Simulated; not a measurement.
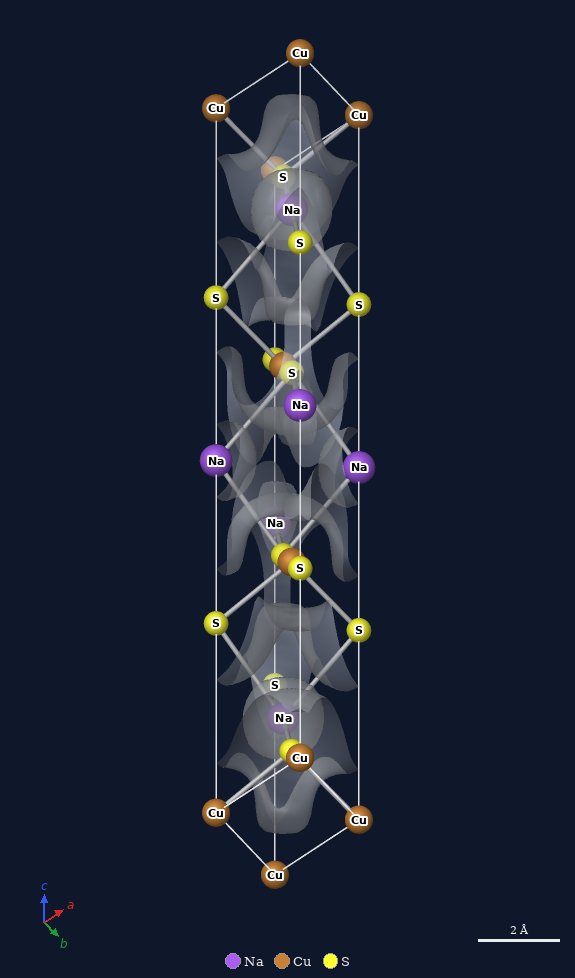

Figure 1: NaCuS2. Isosurface of the valence pseudo-density at 0.1 e/Å³ (grey), seen at an oblique angle. Sticks mark near contacts.

Space group R-3m; a structure generated by program, which may or may not match a known phase; computed without spin polarisation.

Method: DFT PBE, scalar-relativistic, plane waves, PAW.

Core electrons are frozen (PAW), and the valence fields are smoothed inside the atomic spheres.

```cif
data_structure
_symmetry_space_group_name_H-M 'P 1'
_symmetry_Int_Tables_number 1
_cell_length_a 3.5501
_cell_length_b 3.5501
_cell_length_c 19.7693
_cell_angle_alpha 90.000
_cell_angle_beta 90.000
_cell_angle_gamma 120.000
_cell_volume 215.78
loop_
_atom_site_label
_atom_site_type_symbol
_atom_site_fract_x
_atom_site_fract_y
_atom_site_fract_z
_atom_site_occupancy
Na1 Na 0.33333 0.66667 0.16667 1
Na2 Na 0.00000 0.00000 0.50000 1
Na3 Na 0.66667 0.33333 0.83333 1
Cu1 Cu 0.00000 0.00000 0.00000 1
Cu2 Cu 0.66667 0.33333 0.33333 1
Cu3 Cu 0.33333 0.66667 0.66667 1
S1 S 0.00000 0.00000 0.26874 1
S2 S 0.66667 0.33333 0.60207 1
S3 S 0.33333 0.66667 0.93540 1
S4 S 0.66667 0.33333 0.06460 1
S5 S 0.33333 0.66667 0.39793 1
S6 S 0.00000 0.00000 0.73126 1
```

Q: Which contacts does the surface bridge?

A: At this value the density is joined into sheets; it holds about 95 % of the electrons treated as valence (semicore included). It bridges the sampled Cu–S (2.41 Å) contacts, where the density stays above the isovalue. It is pinched off along the sampled Na–S (2.88 Å) contacts. On the grid the lowest density along these lines, outside the cores, is 0.41 e/Å³ (Cu–S, 2.41 Å) and 0.08 e/Å³ (Na–S, 2.88 Å).

Q: Metal or insulator at this level of theory?

A: It is metallic or semimetallic at this level of theory: no gap opens; semilocal functionals without U, or without the true magnetic order, often close the gap of such compounds.

Cost: the PBE cell relaxation behind this (4 atoms in its input) took 9.9 min of wall time on one thread of Intel Xeon at 2.5 GHz (Skylake/Cascade Lake), with a peak memory of 1 GiB. Launch command: `dft run input.yaml --threads 1 --pin off --max-ram 2560MiB --backend cpu --events-out ev --progress --plain --runs-dir out`. The host was shared, so the time is rough. The program was a development build.
